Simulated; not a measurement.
C$_{2}$H$_{8}$GaN (charge +1): geometry relaxation (part 1 of 3)

The run: geometry relaxation of C$_{2}$H$_{8}$GaN, charge +1, multiplicity 2. Method and program: HF/3-21G, UHF.

The geometry was optimised with HF/3-21G. Figures and captions count atoms from 1; the log counts them from 0 in places.

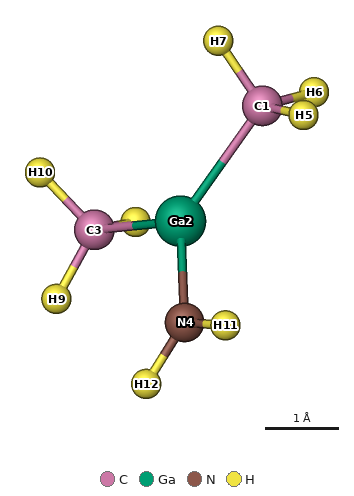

**Figure 1.** The input geometry (ball-and-stick view, seen at a tilt; atoms are numbered from 1 in the order of the input). Sticks mark near contacts.

## Input file
```yaml
crystal:
  periodic: [false, false, false]
  atoms:
    - {symbol: C, position_ang: [-0.487623, 1.796325, -0.377255]}
    - {symbol: Ga, position_ang: [-0.107061, -0.128826, -0.070182]}
    - {symbol: C, position_ang: [1.444455, -0.772569, 0.989876]}
    - {symbol: N, position_ang: [-1.218952, -1.345534, -0.785062]}
    - {symbol: H, position_ang: [-1.372832, 1.940538, -0.990004]}
    - {symbol: H, position_ang: [-0.648217, 2.319471, 0.562188]}
    - {symbol: H, position_ang: [0.343723, 2.285825, -0.878443]}
    - {symbol: H, position_ang: [1.412823, -0.387065, 2.005911]}
    - {symbol: H, position_ang: [1.471174, -1.856811, 1.049534]}
    - {symbol: H, position_ang: [2.383269, -0.443330, 0.551413]}
    - {symbol: H, position_ang: [-2.027581, -1.125329, -1.335209]}
    - {symbol: H, position_ang: [-1.116177, -2.338095, -0.688668]}
basis:
  gaussian: {orbitals: 3-21G.json}
total_charge: 1
magnetization: {spin_polarized: true, initial_magnetization: 1}
hamiltonian: {xc: hf}
relax: {}
```

Run on 1 thread of Intel Xeon (Granite Rapids), 16 GiB of memory available, shared host.

Launched with:
```bash
dft run run.yaml --threads 1 --pin off --max-ram 3480MiB --events-out events.jsonl --progress --plain --runs-dir runs
```

## Log
```
The last accepted step is kept in runs//last_step.txt (removed where the run ends without a failure and the disk answers)
Functional definition: HF
  name "HF"
  exchange = exact_x
  correlation = 0
808 factors; integrals over basis functions are off by at most 5.7e-4 eV
mean field evaluation 1: about -55715.9661 eV, gradient 3.3e1 eV
mean field evaluation 2: about -55715.9690 eV, gradient 3.3e1 eV
mean field evaluation 4: about -55720.6515 eV, gradient 2.5e0 eV
mean field evaluation 8: about -55720.7311 eV, gradient 5.7e-4 eV
mean field evaluation 16: about -55720.5283 eV, gradient 1.0e0 eV
mean field evaluation 32: about -55720.4421 eV, gradient 1.4e0 eV
mean field -55721.96489082 eV, -2047.7444400333 hartree, gradient 1.4e-5 eV, S^2 0.756978; 1 other end points of the search recorded, 0 dependent functions left out
the calculation of the forces begins
reference -55721.96489082 eV, -2047.7444400333 hartree; 29, 28 occupied and 37, 38 virtual orbitals, 808 factors
relax step   1: F+E_penalty+E_count = -55721.96489082 eV  Δ(F+E_penalty+E_count) = +0.000e0 eV  max|allowed force component| = 4.170e0 eV/Å  Δτ_max = 0.0000 Å  (117 SCF iters, accepted)
these checks for a lower state are left out or cut short: starts, cluster_reference, orbital_swaps, neighbouring_geometries, increment
808 factors; integrals over basis functions are off by at most 5.7e-4 eV
mean field evaluation 64: about -55722.4367 eV, gradient 3.0e-5 eV
mean field -55722.43667378 eV, -2047.7617777374 hartree, gradient 3.0e-5 eV, S^2 0.757712; 1 other end points of the search recorded, 0 dependent functions left out
[... from here on the field's lines of each further geometry are left out, up to the last ...]
relax step   2: F+E_penalty+E_count = -55722.43667378 eV  Δ(F+E_penalty+E_count) = -4.718e-1 eV  max|allowed force component| = 1.495e0 eV/Å  Δτ_max = 0.1508 Å  (73 SCF iters, accepted)
relax step   3: F+E_penalty+E_count = -55722.36472362 eV  Δ(F+E_penalty+E_count) = +7.195e-2 eV  max|allowed force component| = 2.500e0 eV/Å  Δτ_max = 0.2000 Å  (55 SCF iters, rejected (line search))
relax step   4: F+E_penalty+E_count = -55722.60706475 eV  Δ(F+E_penalty+E_count) = -1.704e-1 eV  max|allowed force component| = 2.319e-1 eV/Å  Δτ_max = 0.0963 Å  (81 SCF iters, accepted)
relax step   5: F+E_penalty+E_count = -55722.61280493 eV  Δ(F+E_penalty+E_count) = -5.740e-3 eV  max|allowed force component| = 2.008e-1 eV/Å  Δτ_max = 0.0481 Å  (77 SCF iters, accepted)
relax step   6: F+E_penalty+E_count = -55722.61426947 eV  Δ(F+E_penalty+E_count) = -1.465e-3 eV  max|allowed force component| = 1.532e-1 eV/Å  Δτ_max = 0.0634 Å  (79 SCF iters, accepted)
relax step   7: F+E_penalty+E_count = -55722.61539799 eV  Δ(F+E_penalty+E_count) = -1.129e-3 eV  max|allowed force component| = 1.153e-1 eV/Å  Δτ_max = 0.0407 Å  (53 SCF iters, accepted)
relax step   8: F+E_penalty+E_count = -55722.61051200 eV  Δ(F+E_penalty+E_count) = +4.886e-3 eV  max|allowed force component| = 6.285e-1 eV/Å  Δτ_max = 0.1974 Å  (35 SCF iters, rejected (line search))
relax step   9: F+E_penalty+E_count = -55722.61783728 eV  Δ(F+E_penalty+E_count) = -2.439e-3 eV  max|allowed force component| = 1.483e-1 eV/Å  Δτ_max = 0.0968 Å  (37 SCF iters, accepted)
relax step  10: F+E_penalty+E_count = -55722.61827230 eV  Δ(F+E_penalty+E_count) = -4.350e-4 eV  max|allowed force component| = 4.543e-2 eV/Å  Δτ_max = 0.0170 Å  (30 SCF iters, accepted)
relax step  11: F+E_penalty+E_count = -55722.61844116 eV  Δ(F+E_penalty+E_count) = -1.689e-4 eV  max|allowed force component| = 4.520e-2 eV/Å  Δτ_max = 0.0254 Å  (29 SCF iters, accepted)
relax step  12: F+E_penalty+E_count = -55722.61610374 eV  Δ(F+E_penalty+E_count) = +2.337e-3 eV  max|allowed force component| = 2.572e-1 eV/Å  Δτ_max = 0.0730 Å  (35 SCF iters, rejected (line search))
relax step  13: F+E_penalty+E_count = -55722.61865830 eV  Δ(F+E_penalty+E_count) = -2.171e-4 eV  max|allowed force component| = 6.438e-2 eV/Å  Δτ_max = 0.0264 Å  (29 SCF iters, accepted)
relax step  14: F+E_penalty+E_count = -55722.61882733 eV  Δ(F+E_penalty+E_count) = -1.690e-4 eV  max|allowed force component| = 9.797e-2 eV/Å  Δτ_max = 0.0584 Å  (30 SCF iters, accepted)
relax step  15: F+E_penalty+E_count = -55722.61909018 eV  Δ(F+E_penalty+E_count) = -2.629e-4 eV  max|allowed force component| = 6.885e-2 eV/Å  Δτ_max = 0.0040 Å  (30 SCF iters, accepted)
relax step  16: F+E_penalty+E_count = -55722.61976485 eV  Δ(F+E_penalty+E_count) = -6.747e-4 eV  max|allowed force component| = 4.474e-3 eV/Å  Δτ_max = 0.0392 Å  (30 SCF iters, accepted)
relax step  17: F+E_penalty+E_count = -55722.61240517 eV  Δ(F+E_penalty+E_count) = +7.360e-3 eV  max|allowed force component| = 4.077e-1 eV/Å  Δτ_max = 0.1983 Å  (35 SCF iters, rejected (line search))
relax step  18: F+E_penalty+E_count = -55722.62039636 eV  Δ(F+E_penalty+E_count) = -6.315e-4 eV  max|allowed force component| = 6.346e-2 eV/Å  Δτ_max = 0.0968 Å  (34 SCF iters, accepted)
relax step  19: F+E_penalty+E_count = -55722.61118542 eV  Δ(F+E_penalty+E_count) = +9.211e-3 eV  max|allowed force component| = 2.869e-1 eV/Å  Δτ_max = 0.0958 Å  (35 SCF iters, rejected (line search))
relax step  20: F+E_penalty+E_count = -55722.62191622 eV  Δ(F+E_penalty+E_count) = -1.520e-3 eV  max|allowed force component| = 1.440e-2 eV/Å  Δτ_max = 0.0479 Å  (30 SCF iters, accepted)
relax step  21: F+E_penalty+E_count = -55722.62263690 eV  Δ(F+E_penalty+E_count) = -7.207e-4 eV  max|allowed force component| = 5.977e-2 eV/Å  Δτ_max = 0.0488 Å  (30 SCF iters, accepted)
relax step  22: F+E_penalty+E_count = -55722.62296748 eV  Δ(F+E_penalty+E_count) = -3.306e-4 eV  max|allowed force component| = 1.364e-1 eV/Å  Δτ_max = 0.0732 Å  (30 SCF iters, accepted)
relax step  23: F+E_penalty+E_count = -55722.62395125 eV  Δ(F+E_penalty+E_count) = -9.838e-4 eV  max|allowed force component| = 8.287e-2 eV/Å  Δτ_max = 0.0059 Å  (31 SCF iters, accepted)
relax step  24: F+E_penalty+E_count = -55722.62570650 eV  Δ(F+E_penalty+E_count) = -1.755e-3 eV  max|allowed force component| = 7.497e-3 eV/Å  Δτ_max = 0.0580 Å  (29 SCF iters, accepted)
relax step  25: F+E_penalty+E_count = -55722.61204777 eV  Δ(F+E_penalty+E_count) = +1.366e-2 eV  max|allowed force component| = 5.331e-1 eV/Å  Δτ_max = 0.1977 Å  (34 SCF iters, rejected (line search))
relax step  26: F+E_penalty+E_count = -55722.62741159 eV  Δ(F+E_penalty+E_count) = -1.705e-3 eV  max|allowed force component| = 6.651e-2 eV/Å  Δτ_max = 0.0917 Å  (35 SCF iters, accepted)
relax step  27: F+E_penalty+E_count = -55722.62708782 eV  Δ(F+E_penalty+E_count) = +3.238e-4 eV  max|allowed force component| = 1.784e-1 eV/Å  Δτ_max = 0.0801 Å  (29 SCF iters, rejected (line search))
relax step  28: F+E_penalty+E_count = -55722.62866180 eV  Δ(F+E_penalty+E_count) = -1.250e-3 eV  max|allowed force component| = 5.967e-2 eV/Å  Δτ_max = 0.0400 Å  (29 SCF iters, accepted)
relax step  29: F+E_penalty+E_count = -55722.62925803 eV  Δ(F+E_penalty+E_count) = -5.962e-4 eV  max|allowed force component| = 8.957e-2 eV/Å  Δτ_max = 0.0488 Å  (30 SCF iters, accepted)
relax step  30: F+E_penalty+E_count = -55722.63013327 eV  Δ(F+E_penalty+E_count) = -8.752e-4 eV  max|allowed force component| = 1.326e-1 eV/Å  Δτ_max = 0.0555 Å  (28 SCF iters, accepted)
relax step  31: F+E_penalty+E_count = -55722.63118703 eV  Δ(F+E_penalty+E_count) = -1.054e-3 eV  max|allowed force component| = 7.435e-2 eV/Å  Δτ_max = 0.0065 Å  (29 SCF iters, accepted)
relax step  32: F+E_penalty+E_count = -55722.63278250 eV  Δ(F+E_penalty+E_count) = -1.595e-3 eV  max|allowed force component| = 6.373e-3 eV/Å  Δτ_max = 0.0551 Å  (29 SCF iters, accepted)
relax step  33: F+E_penalty+E_count = -55722.63001953 eV  Δ(F+E_penalty+E_count) = +2.763e-3 eV  max|allowed force component| = 3.322e-1 eV/Å  Δτ_max = 0.1540 Å  (35 SCF iters, rejected (line search))
relax step  34: F+E_penalty+E_count = -55722.63406052 eV  Δ(F+E_penalty+E_count) = -1.278e-3 eV  max|allowed force component| = 6.971e-2 eV/Å  Δτ_max = 0.0744 Å  (30 SCF iters, accepted)
relax step  35: F+E_penalty+E_count = -55722.63282041 eV  Δ(F+E_penalty+E_count) = +1.240e-3 eV  max|allowed force component| = 1.928e-1 eV/Å  Δτ_max = 0.0979 Å  (37 SCF iters, rejected (line search))
relax step  36: F+E_penalty+E_count = -55722.63427814 eV  Δ(F+E_penalty+E_count) = -2.176e-4 eV  max|allowed force component| = 8.741e-2 eV/Å  Δτ_max = 0.0465 Å  (28 SCF iters, accepted)
relax step  37: F+E_penalty+E_count = -55722.63567567 eV  Δ(F+E_penalty+E_count) = -1.398e-3 eV  max|allowed force component| = 6.354e-2 eV/Å  Δτ_max = 0.0485 Å  (30 SCF iters, accepted)
relax step  38: F+E_penalty+E_count = -55722.63611824 eV  Δ(F+E_penalty+E_count) = -4.426e-4 eV  max|allowed force component| = 8.805e-2 eV/Å  Δτ_max = 0.0445 Å  (30 SCF iters, accepted)
relax step  39: F+E_penalty+E_count = -55722.63639490 eV  Δ(F+E_penalty+E_count) = -2.767e-4 eV  max|allowed force component| = 7.760e-2 eV/Å  Δτ_max = 0.0138 Å  (30 SCF iters, accepted)
relax step  40: F+E_penalty+E_count = -55722.63720239 eV  Δ(F+E_penalty+E_count) = -8.075e-4 eV  max|allowed force component| = 3.767e-2 eV/Å  Δτ_max = 0.0454 Å  (29 SCF iters, accepted)
relax step  41: F+E_penalty+E_count = -55722.63753382 eV  Δ(F+E_penalty+E_count) = -3.314e-4 eV  max|allowed force component| = 6.960e-2 eV/Å  Δτ_max = 0.0489 Å  (29 SCF iters, accepted)
relax step  42: F+E_penalty+E_count = -55722.63752148 eV  Δ(F+E_penalty+E_count) = +1.234e-5 eV  max|allowed force component| = 7.716e-2 eV/Å  Δτ_max = 0.0316 Å  (30 SCF iters, rejected (line search))
relax step  43: F+E_penalty+E_count = -55722.63773511 eV  Δ(F+E_penalty+E_count) = -2.013e-4 eV  max|allowed force component| = 3.186e-2 eV/Å  Δτ_max = 0.0155 Å  (31 SCF iters, accepted)
the calculation of the forces begins
reference -55722.63802284 eV, -2047.7691771787 hartree; 29, 28 occupied and 37, 38 virtual orbitals, 808 factors
relax step  44: F+E_penalty+E_count = -55722.63802284 eV  Δ(F+E_penalty+E_count) = -2.877e-4 eV  max|allowed force component| = 1.967e-3 eV/Å  Δτ_max = 0.0200 Å  (30 SCF iters, accepted)
```

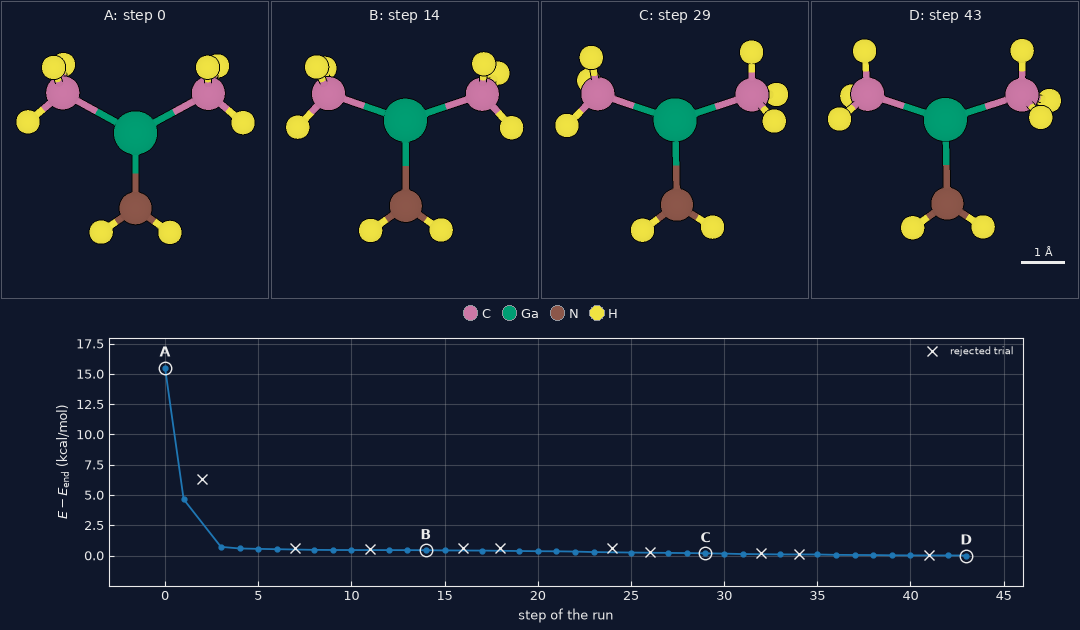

**Figure 2.** Frames of the relaxation (ball-and-stick view, seen at a tilt) above the curves, on which the letters mark them (the first geometry is step 0 here and step 1 in the log).

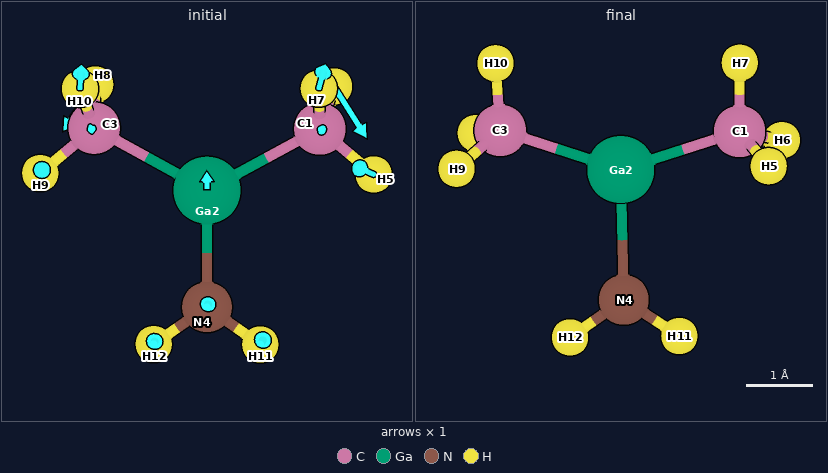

**Figure 3.** Before (left) and after (right) the relaxation, at one scale (ball-and-stick view, seen at a tilt). The teal arrows give the displacements, at true length. Over 43 geometry steps the energy falls by 15.5 kcal/mol. Largest force component: 4.2 eV/Å at the start, 0.002 eV/Å at the end. The line search rejected the trial steps at points 2, 7, 11, 16, 18, 24, 26, 32 and more (counted from 0) and went back. H6 moves most after the best rigid fit: 0.98 Å. By element the largest moves are H 0.98 Å, N 0.35 Å, Ga 0.32 Å, C 0.17 Å. Distances before and after: Ga2–N4 1.797 → 2.045 Å, C1–Ga2 1.986 → 1.948 Å, N4–H11 1.003 → 1.019 Å. Among the angles that change: C1–Ga2–C3 123.1° → 143.8°, C1–Ga2–N4 118.4° → 108.0°. (Atoms are counted from 1 in the order of the input.)

```
808 factors; integrals over basis functions are off by at most 7.2e-4 eV
mean field -55722.63802284 eV, -2047.7691771787 hartree, gradient 2.6e-5 eV, S^2 0.758390; 1 other end points of the search recorded, 0 dependent functions left out
the calculation of the forces begins
reference -55722.63802284 eV, -2047.7691771787 hartree; 29, 28 occupied and 37, 38 virtual orbitals, 808 factors
Total energy: -55722.63802284 eV, -2047.7691771787 hartree
Atom 0 at    -0.484988     1.845493    -0.559204 Å, force    -0.000487    -0.000544    -0.000424 eV/Å
Atom 1 at     0.106914     0.085108     0.030122 Å, force     0.000247     0.000588    -0.000161 eV/Å
Atom 2 at     1.564089    -0.876666     0.895199 Å, force    -0.000510    -0.000353    -0.000327 eV/Å
Atom 3 at    -1.362741    -1.262165    -0.423861 Å, force    -0.000500    -0.000750     0.000355 eV/Å
Atom 4 at    -0.687518     1.877262    -1.625995 Å, force     0.000507     0.000157    -0.000272 eV/Å
Atom 5 at    -1.386718     2.168230    -0.046211 Å, force    -0.000006     0.000419    -0.000519 eV/Å
Atom 6 at     0.286211     2.579345    -0.352556 Å, force    -0.000026     0.000387     0.000096 eV/Å
Atom 7 at     1.277140    -1.258351     1.871248 Å, force     0.000141    -0.001968    -0.000441 eV/Å
Atom 8 at     1.914648    -1.718887     0.305774 Å, force     0.001154     0.000665    -0.001432 eV/Å
Atom 9 at     2.406173    -0.209567     1.043326 Å, force    -0.000382     0.000862     0.001761 eV/Å
Atom 10 at    -2.268226    -1.016543    -0.822175 Å, force     0.000684     0.000119     0.000028 eV/Å
Atom 11 at    -1.287984    -2.268659    -0.281569 Å, force    -0.000822     0.000415     0.001337 eV/Å
Dipole moment:    -0.751661    -0.688790    -0.231606 e Å
```

## Trajectory as extended XYZ (Å, eV, eV/Å), 39 of the 44 frames kept, from step=1 to step=44
```
12
Properties=species:S:1:pos:R:3:forces:R:3 step=1 energy=-55721.96489
C    -0.4876    1.7963   -0.3773   -0.5055  -0.5465  -0.3252
Ga   -0.1071   -0.1288   -0.0702    3.8112   4.1705   2.4503
C     1.4445   -0.7726    0.9899   -0.5000  -0.5538  -0.3212
N    -1.2190   -1.3455   -0.7851   -2.2197  -2.4289  -1.4270
H    -1.3728    1.9405   -0.9900    0.0171   0.2270   0.0062
H    -0.6482    2.3195    0.5622    0.0289  -0.1334   0.0093
H     0.3437    2.2858   -0.8784    0.0174  -0.1381   0.0286
H     1.4128   -0.3871    2.0059   -0.1055   0.0414  -0.0853
H     1.4712   -1.8568    1.0495    0.1893  -0.0011   0.1265
H     2.3833   -0.4433    0.5514   -0.1142   0.0404  -0.0642
H    -2.0276   -1.1253   -1.3352   -0.6922   0.1705  -0.4706
H    -1.1162   -2.3381   -0.6887    0.0731  -0.8480   0.0725
12
Properties=species:S:1:pos:R:3:forces:R:3 step=2 energy=-55722.43667
C    -0.5539    1.8280   -0.4225    0.1284  -0.3675   0.0959
Ga   -0.0138   -0.0267   -0.0102    1.3662   1.4953   0.8789
C     1.4642   -0.8551    1.0052   -0.2907   0.1897  -0.2006
N    -1.1900   -1.3138   -0.7663   -1.2154  -1.3305  -0.7824
H    -1.4370    1.9874   -1.0347    0.0776  -0.2053   0.0575
H    -0.7074    2.3430    0.5213   -0.0004   0.1252  -0.0230
H     0.2843    2.3091   -0.9179   -0.0197   0.1312   0.0027
H     1.4268   -0.4601    2.0162    0.1157  -0.0258   0.0590
H     1.5035   -1.9386    1.0738   -0.1619   0.1130  -0.1117
H     2.3966   -0.5169    0.5629    0.0940  -0.0231   0.0832
H    -2.0100   -1.0913   -1.3245   -0.1216   0.0483  -0.0828
H    -1.0864   -2.3204   -0.6691    0.0278  -0.1505   0.0233
```

The run behind this (12 atoms in its input) needed 55 s of wall time on one thread of Intel Xeon 6975P-C (Granite Rapids). The machine was shared, so the time is rough. The program was a development build.
